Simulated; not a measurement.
Geometry relaxation, with input and output: SnH$_{4}$Cl

System: SnH$_{4}$Cl, multiplicity 2.
Method: UKS PBE0/def2-SVP.

The input holds or restrains some coordinates. It belongs to a series of runs on one base structure; here: pulled along the bonds that form and break, towards end A. Figures and captions count atoms from 1; the log counts them from 0 in places.

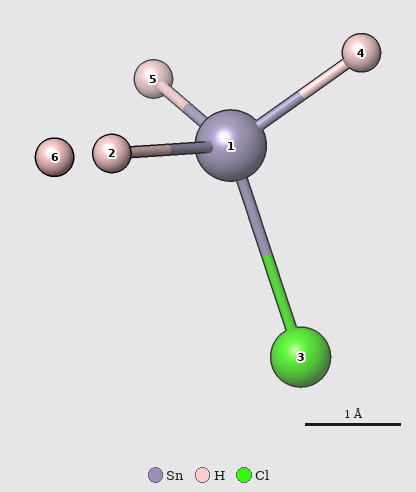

**Figure 1.** The input geometry (ball-and-stick view, seen at a tilt; atoms are numbered from 1 in the order of the input). Sticks mark near contacts. Bond lengths as drawn: Cl–Sn 2.41 Å and H–Sn 1.74 to 1.99 Å.

**Key numbers**

```csv
quantity,value
outcome,converged under the restraints of the input
total energy,−18408.9182 eV
mean-field energy,−18408.9182 eV
⟨S²⟩,0.751
"largest force (length of the vector) at the end, held atoms and coordinates included",0.178 eV/Å
hardware,"1 thread of Arm Neoverse V1, 24 GiB of memory available, shared host"
wall time,23 s
peak memory,0.17 GiB
```

**Input file**
```yaml
crystal:
  periodic: [false, false, false]
  atoms:
    - { symbol: Sn, position_ang: [0.0, 0.0, 0.0] }
    - { symbol: H, position_ang: [0.0, 0.0, 1.99] }
    - { symbol: Cl, position_ang: [2.2726, 0.0, -0.8025] }
    - { symbol: H, position_ang: [-0.8195, 1.4198, -0.5794] }
    - { symbol: H, position_ang: [-0.8195, -1.4198, -0.5794] }
    - { symbol: H, position_ang: [0.0, 0.0, 2.95] }
magnetization:
  spin_polarized: true
  initial_magnetization: 1
basis:
  gaussian: { orbitals: def2-SVP }
hamiltonian:
  xc: pbe0
relax:
  f_tol: 0.15
  max_steps: 25
  restrain:
    - { distance: [1, 5], at: 1.86, k: 30.0 }
    - { distance: [0, 1], at: 1.74, k: 30.0 }
output:
  orbitals: {}
```

Command:
```bash
dft run input.yaml --threads 1 --pin off --max-ram 2048MiB --backend cpu --events-out ev --progress --plain --runs-dir out
```

**Output**
```
The last accepted step is kept in [file] (removed where the run ends without a failure and the disk answers)
Engine: dft, aarch64-unknown-linux-gnu
Functional definition: PBE0
  parameter a = 0.25
  parameter kappa = 0.804
  parameter beta = 0.06672455060314922
  exchange = (1 - a)*pbe_x(kappa = kappa, mu = beta*pi^2/3) + a*exact_x
  correlation = pbe_c(beta = beta)
760 factors; integrals over basis functions are off by at most 2.9e-4 eV
mean field evaluation 1: about -18408.9077 eV, gradient 9.7e0 eV
mean field evaluation 2: about -18408.8253 eV, gradient 1.1e1 eV
mean field evaluation 4: about -18409.5062 eV, gradient 3.9e-1 eV
mean field evaluation 8: about -18409.5221 eV, gradient 1.7e-2 eV
mean field evaluation 16: about -18409.5221 eV, gradient 1.0e-5 eV
mean field -18409.52210850 eV, -676.5374590652 hartree, gradient 1.0e-5 eV, S^2 0.758088; 0 other end points of the search recorded, 0 dependent functions left out
the calculation of the forces begins
reference -18409.52213666 eV, -676.5374601001 hartree; 22, 21 occupied and 42, 43 virtual orbitals, 760 factors
relax step   1: F+E_penalty+E_count = -18409.52210850 eV  Δ(F+E_penalty+E_count) = +0.000e0 eV  max|allowed force component| = 2.405e0 eV/Å  E_restraint = 13.08750000 eV  max|allowed force component, restraints' pulls added| = 3.209e1 eV/Å  Δτ_max = 0.0000 Å  (30 SCF iters, accepted)
  distance H 1 - H 5 = 0.9600 Å
  distance Sn 0 - H 1 = 1.9900 Å
these checks for a lower state are left out or cut short: starts, cluster_reference, orbital_swaps, neighbouring_geometries, increment
760 factors; integrals over basis functions are off by at most 3.6e-4 eV
mean field -18408.95930425 eV, -676.5167763904 hartree, gradient 2.1e-5 eV, S^2 0.759430; 0 other end points of the search recorded, 0 dependent functions left out
the calculation of the forces begins
reference -18408.95933464 eV, -676.5167775072 hartree; 22, 21 occupied and 42, 43 virtual orbitals, 760 factors
relax step   2: F+E_penalty+E_count = -18408.95930425 eV  Δ(F+E_penalty+E_count) = +5.628e-1 eV  max|allowed force component| = 7.059e-1 eV/Å  E_restraint = 4.02491870 eV  max|allowed force component, restraints' pulls added| = 1.621e1 eV/Å  Δτ_max = 0.1951 Å  (35 SCF iters, accepted)
  distance H 1 - H 5 = 1.3442 Å
  distance Sn 0 - H 1 = 1.7882 Å
these checks for a lower state are left out or cut short: starts, cluster_reference, orbital_swaps, neighbouring_geometries, increment
760 factors; integrals over basis functions are off by at most 4.2e-4 eV
mean field evaluation 32: about -18408.8701 eV, gradient 3.7e-3 eV
mean field -18408.87011018 eV, -676.5134985688 hartree, gradient 1.9e-5 eV, S^2 0.752353; 0 other end points of the search recorded, 0 dependent functions left out
the calculation of the forces begins
reference -18408.87014140 eV, -676.5134997160 hartree; 22, 21 occupied and 42, 43 virtual orbitals, 760 factors
relax step   3: F+E_penalty+E_count = -18408.87011018 eV  Δ(F+E_penalty+E_count) = +8.919e-2 eV  max|allowed force component| = 7.120e-1 eV/Å  E_restraint = 0.44640932 eV  max|allowed force component, restraints' pulls added| = 4.903e0 eV/Å  Δτ_max = 0.1976 Å  (31 SCF iters, accepted)
  distance H 1 - H 5 = 1.6971 Å
  distance Sn 0 - H 1 = 1.6833 Å
these checks for a lower state are left out or cut short: starts, cluster_reference, orbital_swaps, neighbouring_geometries, increment
760 factors; integrals over basis functions are off by at most 3.8e-4 eV
mean field -18408.91397922 eV, -676.5151107261 hartree, gradient 1.4e-5 eV, S^2 0.751507; 0 other end points of the search recorded, 0 dependent functions left out
the calculation of the forces begins
reference -18408.91401096 eV, -676.5151118927 hartree; 22, 21 occupied and 42, 43 virtual orbitals, 760 factors
relax step   4: F+E_penalty+E_count = -18408.91397922 eV  Δ(F+E_penalty+E_count) = -4.387e-2 eV  max|allowed force component| = 2.299e-1 eV/Å  E_restraint = 0.00012250 eV  max|allowed force component, restraints' pulls added| = 1.776e-1 eV/Å  Δτ_max = 0.1947 Å  (31 SCF iters, accepted)
  distance H 1 - H 5 = 1.8623 Å
  distance Sn 0 - H 1 = 1.7383 Å
these checks for a lower state are left out or cut short: starts, cluster_reference, orbital_swaps, neighbouring_geometries, increment
760 factors; integrals over basis functions are off by at most 3.9e-4 eV
mean field -18408.91813114 eV, -676.5152633066 hartree, gradient 1.2e-5 eV, S^2 0.751492; 0 other end points of the search recorded, 0 dependent functions left out
the calculation of the forces begins
reference -18408.91816285 eV, -676.5152644718 hartree; 22, 21 occupied and 42, 43 virtual orbitals, 760 factors
relax step   5: F+E_penalty+E_count = -18408.91813114 eV  Δ(F+E_penalty+E_count) = -4.152e-3 eV  max|allowed force component| = 1.776e-1 eV/Å  E_restraint = 0.00052491 eV  max|allowed force component, restraints' pulls added| = 1.843e-2 eV/Å  Δτ_max = 0.0268 Å  (32 SCF iters, accepted)
  distance H 1 - H 5 = 1.8605 Å
  distance Sn 0 - H 1 = 1.7341 Å
760 factors; integrals over basis functions are off by at most 3.9e-4 eV
mean field evaluation 64: about -18408.9181 eV, gradient 7.0e-4 eV
```

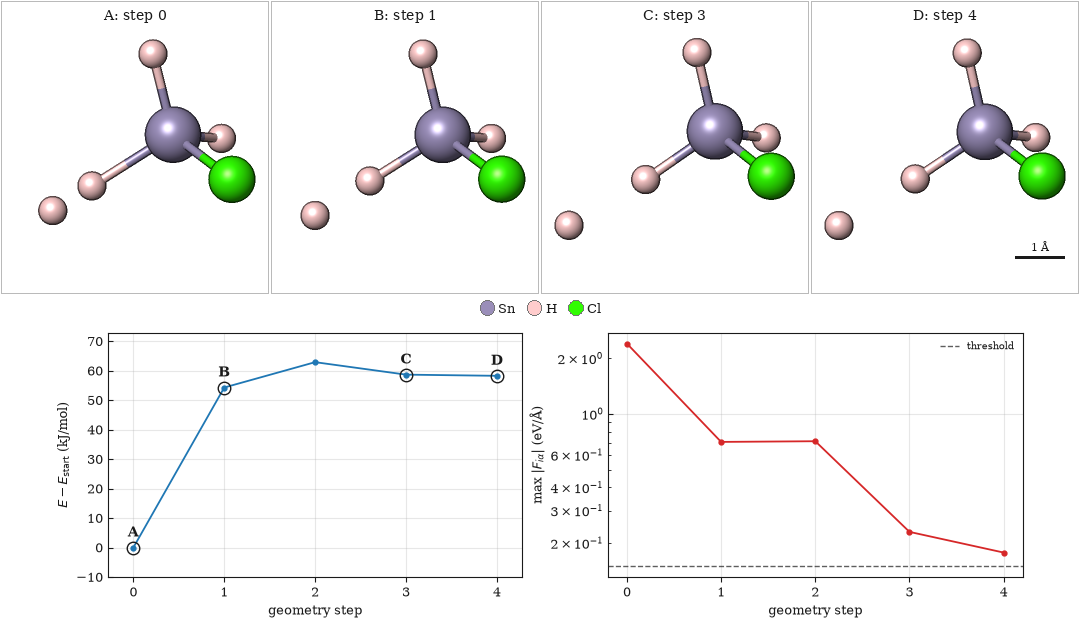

**Figure 2.** Frames of the restrained relaxation (ball-and-stick view, seen at a tilt) above the curves, on which the letters mark them (the first geometry is step 0 here and step 1 in the log).

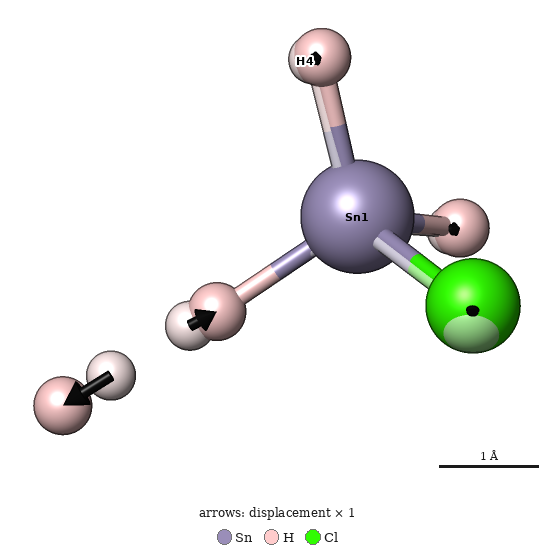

**Figure 3.** Start (faint) and end (solid) with the displacements as black arrows, at true length (ball-and-stick view, seen at a tilt). The two geometries are laid on each other by the best rigid fit. The atom that moves furthest after the best rigid fit is H6 (0.58 Å). By element the largest moves are H 0.58 Å, Cl 0.09 Å, Sn 0.07 Å. Distances before and after: Sn1–H2 1.990 → 1.734 Å, Sn1–Cl3 2.410 → 2.359 Å, Sn1–H4 1.739 → 1.709 Å. Among the angles that change: H2–Sn1–Cl3 109.4° → 106.4°, H2–Sn1–H4 109.5° → 112.2°. The energy rises by 58.3 kJ/mol in 4 geometry steps. The largest force component goes from 2.4 to 0.18 eV/Å. (Atoms are counted from 1 in the order of the input.)

```
mean field -18408.91813114 eV, -676.5152633066 hartree, gradient 1.2e-5 eV, S^2 0.751492; 1 other end points of the search recorded, 0 dependent functions left out
the calculation of the forces begins
reference -18408.91816285 eV, -676.5152644718 hartree; 22, 21 occupied and 42, 43 virtual orbitals, 760 factors
Total energy: -18408.91816285 eV, -676.5152644718 hartree
Atom 0 at    -0.044681    -0.000000    -0.057576 Å, force    -0.009783    -0.000000     0.171769 eV/Å
Atom 1 at     0.040062    -0.000000     1.674457 Å, force    -0.012083    -0.000000    -0.177583 eV/Å
Atom 2 at     2.182534    -0.000000    -0.833667 Å, force     0.001899     0.000000    -0.005241 eV/Å
Atom 3 at    -0.770812     1.421050    -0.669484 Å, force     0.008486    -0.005254    -0.002754 eV/Å
Atom 4 at    -0.770812    -1.421050    -0.669484 Å, force     0.008486     0.005254    -0.002754 eV/Å
Atom 5 at    -0.002691     0.000000     3.534454 Å, force     0.002996     0.000000     0.016564 eV/Å
Dipole moment:    -0.499747    -0.000000     0.155450 e Å
```

**Trajectory as extended XYZ (Å, eV, eV/Å), 5 frames, from step=1 to step=5**
```
6
Properties=species:S:1:pos:R:3:forces:R:3 step=1 energy=-18409.52211
Sn    0.0000    0.0000    0.0000    0.1662   0.0000  -0.6807
H     0.0000    0.0000    1.9900    0.0819   0.0000   2.4050
Cl    2.2726    0.0000   -0.8025   -0.5343   0.0000   0.0702
H    -0.8195    1.4198   -0.5794    0.1676  -0.0829  -0.0569
H    -0.8195   -1.4198   -0.5794    0.1676   0.0829  -0.0569
H     0.0000    0.0000    2.9500   -0.0490   0.0000  -1.6807
6
Properties=species:S:1:pos:R:3:forces:R:3 step=2 energy=-18408.95930
Sn    0.0018    0.0000    0.0068   -0.1121   0.0000  -0.3909
H     0.0015    0.0000    1.7949    0.1624   0.0000   0.7059
Cl    2.2637    0.0000   -0.8015   -0.6026   0.0000   0.1970
H    -0.8163    1.4182   -0.5804    0.2857  -0.2082   0.0397
H    -0.8163   -1.4182   -0.5804    0.2857   0.2082   0.0397
H    -0.0009    0.0000    3.1392   -0.0191   0.0000  -0.5914
6
Properties=species:S:1:pos:R:3:forces:R:3 step=3 energy=-18408.87011
Sn   -0.0077    0.0000   -0.0435   -0.0938   0.0000  -0.4575
H     0.0106    0.0000    1.6398    0.1685   0.0000   0.7120
Cl    2.2464    0.0000   -0.7947   -0.3364   0.0000   0.0496
H    -0.8067    1.4129   -0.5798    0.1329   0.0308  -0.1597
H    -0.8067   -1.4129   -0.5798    0.1329  -0.0308  -0.1597
H    -0.0024    0.0000    3.3368   -0.0040   0.0000   0.0154
6
Properties=species:S:1:pos:R:3:forces:R:3 step=4 energy=-18408.91398
Sn   -0.0569    0.0000   -0.0633   -0.0217   0.0000   0.2299
H     0.0666    0.0000    1.6706   -0.0924   0.0000  -0.2222
Cl    2.1732    0.0000   -0.8164    0.0787   0.0000  -0.0704
H    -0.7717    1.4351   -0.6718    0.0150  -0.0973   0.0238
H    -0.7717   -1.4351   -0.6718    0.0150   0.0973   0.0238
H    -0.0061    0.0000    3.5314    0.0056   0.0000   0.0150
6
Properties=species:S:1:pos:R:3:forces:R:3 step=5 energy=-18408.91813
Sn   -0.0447    0.0000   -0.0576   -0.0098   0.0000   0.1718
H     0.0401    0.0000    1.6745   -0.0121   0.0000  -0.1776
Cl    2.1825    0.0000   -0.8337    0.0019   0.0000  -0.0052
H    -0.7708    1.4210   -0.6695    0.0085  -0.0053  -0.0028
H    -0.7708   -1.4210   -0.6695    0.0085   0.0053  -0.0028
H    -0.0027    0.0000    3.5345    0.0030   0.0000   0.0166
```

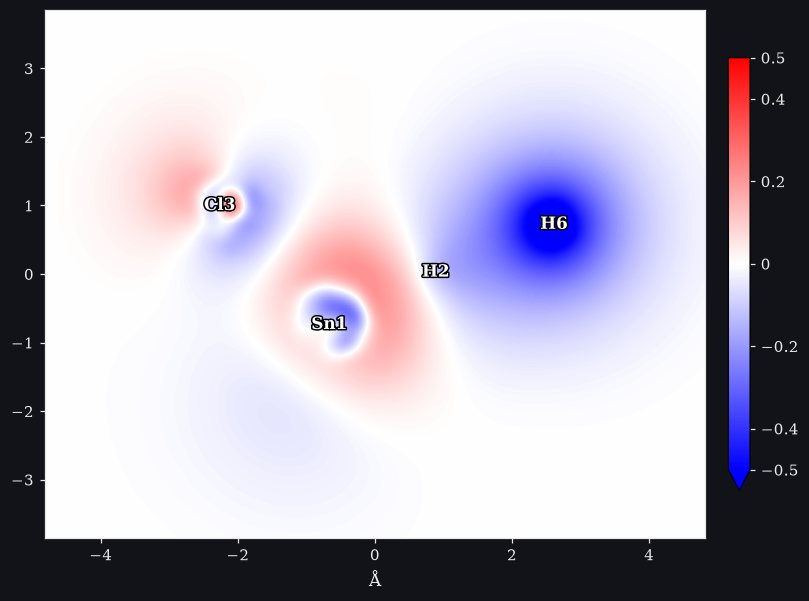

**Figure 4.** The LUMO (β) on the plane of atoms H2, Sn1 and Cl3 (values in Å⁻³ᐟ²; the overall sign is arbitrary). Its weight (Hirshfeld) is mainly on H6 (65 %), Sn1 (15 %) and H2 (10 %). Its energy is −1.86 eV.

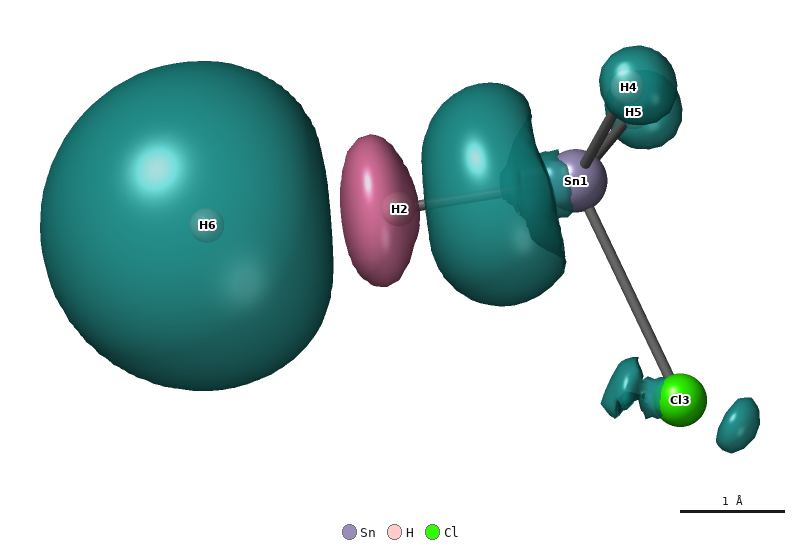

**Figure 5.** Isosurfaces of the spin density (α minus β) at +0.005 (teal) and −0.005 e/Å³ (pink), seen face on. The unpaired spin (1 electron) lies mostly on H6 (about 0.9), in electrons by Hirshfeld's partition.
